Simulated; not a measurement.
# Pt(100) / 5.0 Å / 3 layers Rh(100) / 4.5 Å / Pt(100): current against voltage

How does Pt(100) / 5.0 Å / 3 layers Rh(100) / 4.5 Å / Pt(100) conduct as the bias rises, and where does the voltage fall?

Program: an electronic-structure code. Level of theory: plane-wave DFT, PBE, PAW files; density and current solved under bias between two reservoirs (Landauer), atoms on ideal sites; PAW set soft_1. Results are calculated unless marked as measured.

## 1. The structure

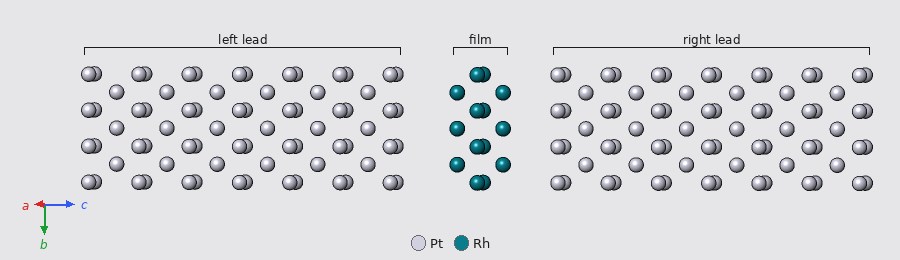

Start, viewed from the side, with the c axis across the page; platinum light grey, rhodium blue. 1×3×1 cells are drawn. Some periodic images of atoms are drawn too.

The cell holds 29 atoms: 26 Pt and 3 Rh. Cell: a = 2.773 Å, b = 2.773 Å, c = 74.138 Å, α = 90.0°, β = 90.0°, γ = 90.0°. It derives from Pt and Rh. Regions: left lead, 13 atoms (13 Pt); right lead, 13 atoms (13 Pt); film, 3 atoms (3 Rh). Vacuum lies along c.

## 2. With a voltage probe of 100 meV

The density is solved on a 7×7 mesh with one point along the slab's normal, since vacuum closes the cell; the transmission takes a finer 14×14 mesh, because tunnelling weighs small parts of the zone. The current is taken at 300 K, and the energy step of 0.036 eV resolves that Fermi function; the density is filled with the wider smearing of 0.1 eV, which the coarser mesh needs. The outer part of each lead acts as a reservoir. The middle film gets a voltage probe: a level width of 0.1 eV and a Fermi level of its own, at which no net current enters it.

input.yaml reads:

```yaml
crystal:
  lattice:
    - [2.7731313745, 0.0, 0.0]
    - [0.0, 2.7731313745, 0.0]
    - [0.0, 0.0, 74.137969239]
  atoms:
    - { symbol: Pt, position: [0.0, 0.0, 0.094418556] }
    - { symbol: Pt, position: [0.5, 0.5, 0.1208678912] }
    - { symbol: Pt, position: [0.0, 0.0, 0.1473172264] }
    - { symbol: Pt, position: [0.5, 0.5, 0.1737665616] }
    - { symbol: Pt, position: [0.0, 0.0, 0.2002158968] }
    - { symbol: Pt, position: [0.5, 0.5, 0.226665232] }
    - { symbol: Pt, position: [0.0, 0.0, 0.2531145672] }
    - { symbol: Pt, position: [0.5, 0.5, 0.2795639024] }
    - { symbol: Pt, position: [0.0, 0.0, 0.3060132377] }
    - { symbol: Pt, position: [0.5, 0.5, 0.3324625729] }
    - { symbol: Pt, position: [0.0, 0.0, 0.3589119081] }
    - { symbol: Pt, position: [0.5, 0.5, 0.3853612433] }
    - { symbol: Pt, position: [0.0, 0.0, 0.4118105785] }
    - { symbol: Rh, position: [0.5, 0.5, 0.4792524042] }
    - { symbol: Rh, position: [0.0, 0.0, 0.5033720913] }
    - { symbol: Rh, position: [0.5, 0.5, 0.5274917784] }
    - { symbol: Pt, position: [0.0, 0.0, 0.5881894215] }
    - { symbol: Pt, position: [0.5, 0.5, 0.6146387567] }
    - { symbol: Pt, position: [0.0, 0.0, 0.6410880919] }
    - { symbol: Pt, position: [0.5, 0.5, 0.6675374271] }
    - { symbol: Pt, position: [0.0, 0.0, 0.6939867623] }
    - { symbol: Pt, position: [0.5, 0.5, 0.7204360976] }
    - { symbol: Pt, position: [0.0, 0.0, 0.7468854328] }
    - { symbol: Pt, position: [0.5, 0.5, 0.773334768] }
    - { symbol: Pt, position: [0.0, 0.0, 0.7997841032] }
    - { symbol: Pt, position: [0.5, 0.5, 0.8262334384] }
    - { symbol: Pt, position: [0.0, 0.0, 0.8526827736] }
    - { symbol: Pt, position: [0.5, 0.5, 0.8791321088] }
    - { symbol: Pt, position: [0.0, 0.0, 0.905581444] }
kpoints:
  mp_grid: { grid: [7, 7, 1] }
hamiltonian:
  xc: pbe
  pseudopotentials: { kind: paw, paw: { folder: soft_1 } }
scf:
  occupations: { method: fermi_dirac, width: 0.1 }
  max_iter: 80
output:
  current_voltage:
    leads: [[5, 7], [21, 23]]
    bias: [0.5]
    kmesh: [14, 14]
    de: 0.036
    electrode_ends: [12, 16]
    voltage_probe: { sites: [13, 15], broadening: 0.1 }
  write_potential: true
  write_density: true
  volumetric_format: npy
```

Run with:

```console
> dft run input.yaml --threads 4 --pin off --max-ram 15360MiB --backend cpu --events-out ev --progress --plain --runs-dir out
```

Numbers of over 12 decimals in the logs are rounded to 6 here.

What it wrote:

```text
Engine: dft, aarch64-unknown-linux-gnu
Pseudopotentials: kind: paw
Pseudopotential: Pt, paw, valence charge 18, recommended cutoff 420 eV (normal), soft_1/Pt.paw
Pseudopotential: Rh, paw, valence charge 17, recommended cutoff 420 eV (normal), soft_1/Rh.paw
Functional definition: PBE
  parameter kappa = 0.804
  parameter beta = 0.066725
  exchange = pbe_x(kappa = kappa, mu = beta*pi^2/3)
  correlation = pbe_c(beta = beta)
Crystal: 29 atoms, lattice volume = 570.140 Å³
Basis set: ecut = 420 eV, 11331 PW (Γ)
Bands: 312, of which v1, the nominal top of the filled ones, is band 260 counted from 1 (259 counted from 0)
Symmetry: 8 space group operations
Space group: P4mm (ITA 99), of the structure as read, at distance tolerance 8.3e-5 Å
k-points: 10 of 49
Non-local potential: Pt, projectors of the file, l = 0: 3, l = 1: 2, l = 2: 2, l = 3: 1
Non-local potential: Rh, projectors of the file, l = 0: 3, l = 1: 2, l = 2: 2, l = 3: 1
PAW form: soft (Blöchl's): semilocal exchange-correlation on the pseudo side does not see the compensation charge
PAW one-centre angular grid: Pt, 590 points (default); XC on 64 Gauss nodes
PAW one-centre angular grid: Rh, 590 points (default); XC on 64 Gauss nodes
Initial wavefunctions: pseudopotential atomic-orbital guess
Functional: x = pbe(κ = 0.804, μ = 0.219515), c = pbe(β = 0.066725)
SCF iter   1: F=—  HF=-344859.180380 eV  |F-HF|=—  |Δ(HF+E_count)|=         —  Δρ=9.60e-2  dr2=2.04e3  ethr=3.10e-3  ⟨swp⟩=6.2  Hψ=11416  notcnv=0  defer=134
preconditioner: auto → LDOS  [metal: Δε(μ)=0.016 eV  Ē_g=7.797 eV  σ=0.100 eV  W_gap=0.04  n_scr=202 (ndim 8)  ℏωp=26.3 eV  f_vac=0.204  D(μ)=44.91/eV (n_scr^D=560)  β→1.0]
SCF iter   2: F=—  HF=-344860.157741 eV  |F-HF|=—  |Δ(HF+E_count)|=   9.77e-1  Δρ=1.12e-1  dr2=3.88e3  ethr=3.10e-3  ⟨swp⟩=3.1  Hψ=7637  notcnv=0  defer=236
SCF iter   3: F=—  HF=-344846.185007 eV  |F-HF|=—  |Δ(HF+E_count)|=    1.40e1  Δρ=1.77e-2  dr2=9.08e1  ethr=3.10e-3  ⟨swp⟩=2.8  Hψ=6303  notcnv=0  defer=253
SCF iter   4: F=—  HF=-344846.032807 eV  |F-HF|=—  |Δ(HF+E_count)|=   1.52e-1  Δρ=8.23e-3  dr2=1.55e1  ethr=3.10e-3  ⟨swp⟩=1.9  Hψ=3190  notcnv=0  defer=242
SCF iter   5: F=—  HF=-344845.994371 eV  |F-HF|=—  |Δ(HF+E_count)|=   3.84e-2  Δρ=2.92e-3  dr2=1.58e-1  ethr=2.98e-3  ⟨swp⟩=1.3  Hψ=3365  notcnv=0  defer=237
SCF iter   6: F=—  HF=-344845.928486 eV  |F-HF|=—  |Δ(HF+E_count)|=   6.59e-2  Δρ=1.38e-3  dr2=6.85e-2  ethr=3.05e-5  ⟨swp⟩=2.6  Hψ=4813  notcnv=0  defer=237
SCF iter   7: F=—  HF=-344845.927049 eV  |F-HF|=—  |Δ(HF+E_count)|=   1.44e-3  Δρ=3.47e-4  dr2=1.01e-2  ethr=1.32e-5  ⟨swp⟩=1.5  Hψ=3008  notcnv=0  defer=237
SCF iter   8: F=—  HF=-344845.927195 eV  |F-HF|=—  |Δ(HF+E_count)|=   1.46e-4  Δρ=1.50e-4  dr2=9.84e-4  ethr=1.94e-6  ⟨swp⟩=2.1  Hψ=4087  notcnv=0  defer=233
SCF iter   9: F=—  HF=-344845.927219 eV  |F-HF|=—  |Δ(HF+E_count)|=   2.41e-5  Δρ=5.68e-5  dr2=8.39e-5  ethr=1.90e-7  ⟨swp⟩=2.0  Hψ=4071  notcnv=0  defer=233
SCF iter  10: F=—  HF=-344845.925476 eV  |F-HF|=—  |Δ(HF+E_count)|=   1.74e-3  Δρ=3.02e-5  dr2=7.31e-5  ethr=1.62e-8  ⟨swp⟩=2.1  Hψ=5065  notcnv=0  defer=233
SCF iter  11: F=—  HF=-344845.925476 eV  |F-HF|=—  |Δ(HF+E_count)|=   9.76e-7  Δρ=1.25e-5  dr2=4.26e-6  ethr=1.41e-8  ⟨swp⟩=1.2  Hψ=2884  notcnv=0  defer=233
SCF iter  12: F=—  HF=-344845.925475 eV  |F-HF|=—  |Δ(HF+E_count)|=   6.17e-8  Δρ=4.42e-6  dr2=2.97e-7  ethr=8.20e-10  ⟨swp⟩=1.9  Hψ=3712  notcnv=0  defer=233
SCF iter  13: F=-344845.925475 eV  HF=-344845.925475 eV  |F-HF|=5.87e-8  |Δ(HF+E_count)|=   1.27e-8  Δρ=1.87e-6  dr2=6.19e-8  ethr=1.93e-11  ⟨swp⟩=12.3  Hψ=11984  notcnv=0
SCF 1 converged in 13 iterations: F = -344845.925475 eV  dr2 = 6.19e-8
  greatest PAW one-centre occupation: 1.000 electrons in one spin orbital (limit 2), on the Pt atom at site 6 (counted from 0), in its partial waves of l = 0
bias +0 V, iteration  1: dr2 2.87e-1 eV, mean Fermi level 16.3800 eV
bias +0 V, iteration  2: dr2 1.64e-2 eV, mean Fermi level 16.3783 eV
bias +0 V, iteration  3: dr2 3.31e-3 eV, mean Fermi level 16.3806 eV
bias +0 V, iteration  4: dr2 5.64e-4 eV, mean Fermi level 16.3809 eV
bias +0 V, iteration  5: dr2 1.70e-4 eV, mean Fermi level 16.3814 eV
bias +0 V, iteration  6: dr2 1.22e-5 eV, mean Fermi level 16.3812 eV
bias +0 V, iteration  7: dr2 4.00e-6 eV, mean Fermi level 16.3811 eV
bias +0 V, iteration  8: dr2 5.90e-7 eV, mean Fermi level 16.3811 eV
bias +0 V, iteration  9: dr2 3.95e-8 eV, mean Fermi level 16.3811 eV
transmission: 209 of 2088 steps passed
transmission: 420 of 2088 steps passed
[...]
transmission: 2088 of 2088 steps passed
bias +0.5 V, iteration  1: dr2 2.88e3 eV, mean Fermi level 16.4217 eV
bias +0.5 V, iteration  2: dr2 5.07e2 eV, mean Fermi level 16.4044 eV
bias +0.5 V, iteration  3: dr2 1.05e1 eV, mean Fermi level 16.3878 eV
bias +0.5 V, iteration  4: dr2 4.10e-1 eV, mean Fermi level 16.3928 eV
bias +0.5 V, iteration  5: dr2 5.57e-2 eV, mean Fermi level 16.3926 eV
bias +0.5 V, iteration  6: dr2 5.81e-3 eV, mean Fermi level 16.3933 eV
bias +0.5 V, iteration  7: dr2 1.80e-3 eV, mean Fermi level 16.3932 eV
bias +0.5 V, iteration  8: dr2 1.04e-4 eV, mean Fermi level 16.3933 eV
bias +0.5 V, iteration  9: dr2 2.02e-4 eV, mean Fermi level 16.3932 eV
bias +0.5 V, iteration 10: dr2 5.54e-7 eV, mean Fermi level 16.3932 eV
bias +0.5 V, iteration 11: dr2 1.16e-6 eV, mean Fermi level 16.3932 eV
bias +0.5 V, iteration 12: dr2 6.37e-7 eV, mean Fermi level 16.3932 eV
bias +0.5 V, iteration 13: dr2 3.84e-8 eV, mean Fermi level 16.3932 eV
transmission: 209 of 2088 steps passed
transmission: 420 of 2088 steps passed
[...]
transmission: 2088 of 2088 steps passed
bias +0.5 V, iteration  1: dr2 6.41e0 eV, mean Fermi level 16.3829 eV
bias +0.5 V, iteration  2: dr2 3.26e-1 eV, mean Fermi level 16.3871 eV
bias +0.5 V, iteration  3: dr2 4.30e-2 eV, mean Fermi level 16.3841 eV
bias +0.5 V, iteration  4: dr2 1.39e-4 eV, mean Fermi level 16.3852 eV
bias +0.5 V, iteration  5: dr2 3.93e-5 eV, mean Fermi level 16.3850 eV
bias +0.5 V, iteration  6: dr2 3.71e-5 eV, mean Fermi level 16.3852 eV
bias +0.5 V, iteration  7: dr2 3.98e-6 eV, mean Fermi level 16.3851 eV
bias +0.5 V, iteration  8: dr2 4.33e-6 eV, mean Fermi level 16.3851 eV
bias +0.5 V, iteration  9: dr2 2.64e-7 eV, mean Fermi level 16.3851 eV
bias +0.5 V, iteration 10: dr2 4.53e-8 eV, mean Fermi level 16.3851 eV
transmission: 209 of 2088 steps passed
transmission: 420 of 2088 steps passed
[...]
transmission: 2088 of 2088 steps passed
bias +0.5 V, iteration  1: dr2 1.92e0 eV, mean Fermi level 16.3908 eV
bias +0.5 V, iteration  2: dr2 1.43e-1 eV, mean Fermi level 16.3883 eV
bias +0.5 V, iteration  3: dr2 7.11e-3 eV, mean Fermi level 16.3902 eV
bias +0.5 V, iteration  4: dr2 2.08e-5 eV, mean Fermi level 16.3894 eV
bias +0.5 V, iteration  5: dr2 2.37e-5 eV, mean Fermi level 16.3895 eV
bias +0.5 V, iteration  6: dr2 7.17e-5 eV, mean Fermi level 16.3893 eV
bias +0.5 V, iteration  7: dr2 1.69e-6 eV, mean Fermi level 16.3894 eV
bias +0.5 V, iteration  8: dr2 1.15e-7 eV, mean Fermi level 16.3894 eV
bias +0.5 V, iteration  9: dr2 3.12e-7 eV, mean Fermi level 16.3894 eV
bias +0.5 V, iteration 10: dr2 9.22e-9 eV, mean Fermi level 16.3894 eV
transmission: 209 of 2088 steps passed
transmission: 420 of 2088 steps passed
[...]
transmission: 2088 of 2088 steps passed
WARN: The output density's exchange-correlation potential varies sharply where the density is thin. Do not read a vacuum level from v_tot or v_xc, or from such a field of the output density. On a cell that repeats whose density bears no net charge and no dipole along the vacuum's axis use v_es (v_loc + v_h of the components); under efield.dipole_correction with no amplitude use v_es + v_field, which holds any externa [...]
SCF converged after 13 iterations
Free energy (F): -344845.925475 eV
Harris-Foulkes:  -344845.925475 eV  (|F-HF|=5.87e-8)
Internal energy: -344844.281255 eV  (E = F + TS)
E sigma→0 (E₀):  -344845.103365 eV
Entropy (-TS):   -1.644221 eV (-56.697 meV/atom)
Fermi energy:    16.375553 eV
--- Per-component energies (eV) ---
  E_band       = -7116.404177
  E_kinetic    = 17130.139255
  E_local      = -779023.430345  (includes V_loc(G=0)·N_el)
  E_nonlocal   = 6200.805414
  E_hartree    = 382753.889989
  E_xc         = -6640.093375
  E_vxc        = -7807.448028  (∫ρ·V_xc dr)
  E_paw        = -257392.164917  (= ΣΔE_a)
  E_vpaw       = -9124.264711  (= ΣTr[D̂ρ^β])
  E_aug_tail   = 0.029318  (compensation charges beyond the density's cutoff)
  E_ewald      = 292126.543406
  E_smearing   = -1.644221  (= −TS)
  E_closure    = 0.000000  (closes the sum)
  Σ components = -344845.925475   (vs F -344845.925475, Δ=0.00e0)
--- Band table (eV; the first three rows and the last of 10) ---
  k-point 0: bands = [... 256 lower, 15.9285, 15.9983, 15.9985, 16.0202, 16.0650, 16.1625, 16.1627, 16.2854, ... 48 higher]
  k-point 1: bands = [... 256 lower, 15.6825, 15.7488, 15.9055, 15.9193, 15.9198, 16.0462, 16.0472, 16.1213, ... 48 higher]
  k-point 2: bands = [... 256 lower, 15.8960, 15.9585, 15.9805, 16.0813, 16.0817, 16.0876, 16.1681, 16.1689, ... 48 higher]
  k-point 9: bands = [... 256 lower, 16.9901, 17.0064, 17.0074, 17.1211, 17.3330, 17.3337, 17.4150, 18.1902, ... 48 higher]
--- Current–voltage curve ---
  leads      : [5, 7] from 7.00 to 30.53 and [21, 23] from 43.61 to 67.14 Å, reservoirs outside 21.97 and 52.16
  electrodes : end at 30.53 and 43.61 Å
  density    : 318 bands, filled at a thermal energy of 1.000e-1 eV; current at 300 K
  bias (V)   current (A)   every other point   every other energy   edges, levels   drop (V)   electrons moved   misfit (meV)   iterations
        +0      0.0000e0            0.0000e0             0.0000e0        0.0000e0     +0.000            0.00e0           36.7   9
      +0.5     2.1282e-6           2.3789e-6            2.1326e-6       8.6784e-9     +0.493           6.07e-3           37.0   33
  At 0 V the conductance is 3.7923e-6 S, 4.9313e13 S/m².
```

The job ended after 25 min (4 threads of Arm Neoverse V1, shared host; peak memory 4.3 GiB; 75 min of CPU time).

This step gave:

| Property | Result |
| --- | --- |
| free energy | -344845.9255 eV |
| energy at zero smearing | -344845.1034 eV |
| Fermi energy | 16.38 eV |
| conductance at 0 V | 4.93e13 S/m² |
| conductance at 0 V per cell | 0.04895 G₀ |
| current at 0.5 V | 2.13e-6 A |
| voltage drop at 0.5 V | 0.4932 V |
| cell area | 7.690 Å² |
| I/V at the lowest positive bias, per cell | 0.05493 G₀ |

Cell area 7.690 Å². The current through one cell, I by bias:

```
bias (V)  current through one cell, I (μA)
   0.000                                 0
   0.500                              2.13
```

Curves for up to five of the biases; the window between the two Fermi levels is ±V/2. Transmission per spin, zone mean against energy, zero at the mean Fermi level; read off at these points:

```
energy (eV)     0 V    0.5 V
     -0.540       -  0.00610
     -0.468       -  0.00699
     -0.396       -  0.00879
     -0.360       -   0.0102
     -0.288  0.0105   0.0132
     -0.216  0.0128   0.0136
     -0.180  0.0132   0.0132
     -0.144  0.0131   0.0121
     -0.108  0.0126   0.0125
     -0.036  0.0121   0.0131
      0.000  0.0121   0.0140
      0.036  0.0127   0.0144
      0.108  0.0138   0.0136
      0.144  0.0102   0.0129
      0.180  0.0133   0.0125
      0.216  0.0127   0.0114
      0.288  0.0117   0.0130
      0.360       -   0.0147
      0.396       -   0.0151
      0.468       -   0.0150
      0.540       -   0.0138
```

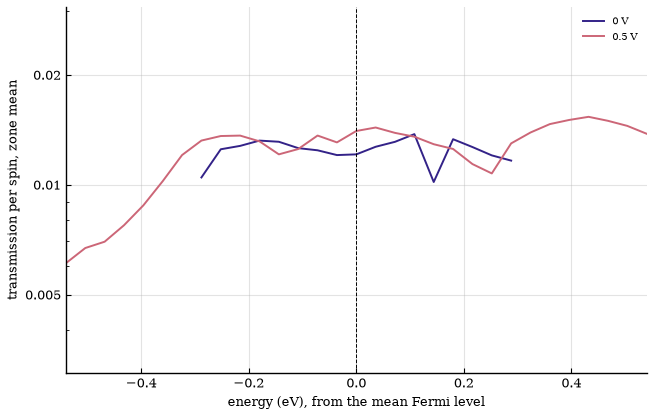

Transmission per spin, zone mean, plotted against energy.

The open channels of the leads at 0 V, zone mean by energy, zero at the Fermi level:

```
energy (eV)  channels left  channels right
     -0.288           2.39            2.39
     -0.252           2.53            2.53
     -0.216           2.45            2.45
     -0.180           2.51            2.51
     -0.144           2.51            2.51
     -0.108           2.27            2.27
     -0.072           2.12            2.12
     -0.036           1.95            1.95
      0.000           1.99            1.99
      0.036           1.80            1.80
      0.072           1.54            1.54
      0.108           1.31            1.31
      0.144           1.33            1.33
      0.180           1.23            1.23
      0.216           1.23            1.23
      0.252           1.15            1.15
      0.288           1.17            1.17
```

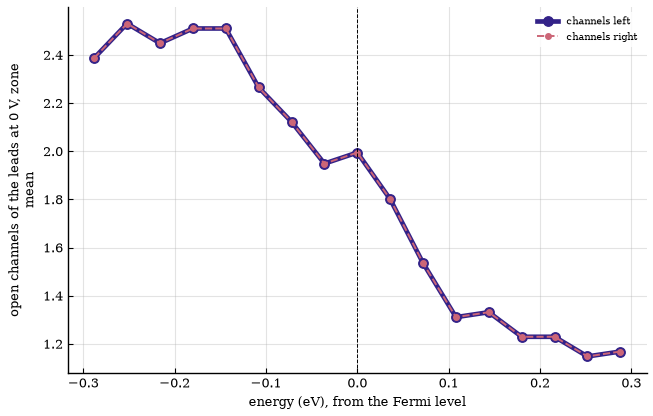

Open channels of the leads at 0 V, zone mean, plotted against energy.

Hartree potential energy less that at 0 V, planar mean, 0.5 V against z:

```
z (Å)  Hartree potential energy less that at 0 V, planar mean, 0.5 V (eV)
    0                                                              0.0100
    5                                                               0.232
   10                                                               0.258
   15                                                               0.257
   20                                                               0.254
   25                                                               0.256
   30                                                               0.253
   35                                                             -0.0799
   40                                                             -0.0773
   45                                                              -0.236
   50                                                              -0.238
   55                                                              -0.239
   60                                                              -0.240
   65                                                              -0.241
   70                                                              -0.177
```

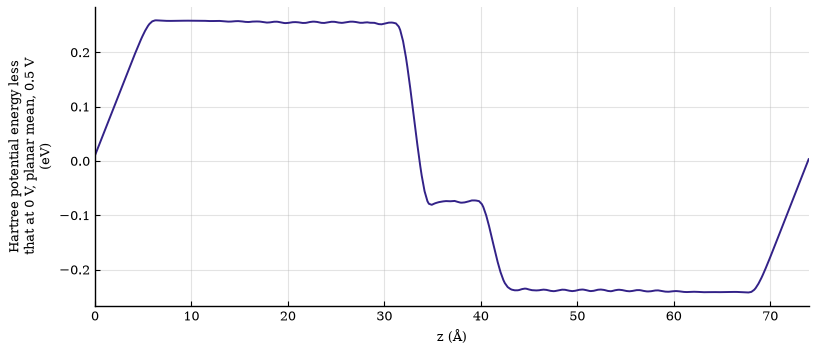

Hartree potential energy less that at 0 V, planar mean, 0.5 V, plotted against z.

The biased cycles converged, and the potential of a lead differs from one period to the next by at most 37 meV, within some hundredths of an eV as wanted.

By hand: at 0.5 V the transmission averages 0.0131 per spin between −V/2 and V/2, so I ≈ G0 T V = 7.748×10⁻⁵ S × 0.0131 × 0.5 V = 5.1e-7 A, against 2.1e-6 A from the program's sum. The listed transmission is the coherent part alone; the rest of the current passes by way of the voltage probe.

[end of part 1 of 2]

[Logs are printed without paths, hosts, clocks, repeated set-up lines and the standing remarks that a program may print on its own settings, such as how far it seeks lower states.]

[Hosts, paths, dates, database ids (printed as entryN), source tags and the programs' standing remarks are cut or masked in the printed files.]
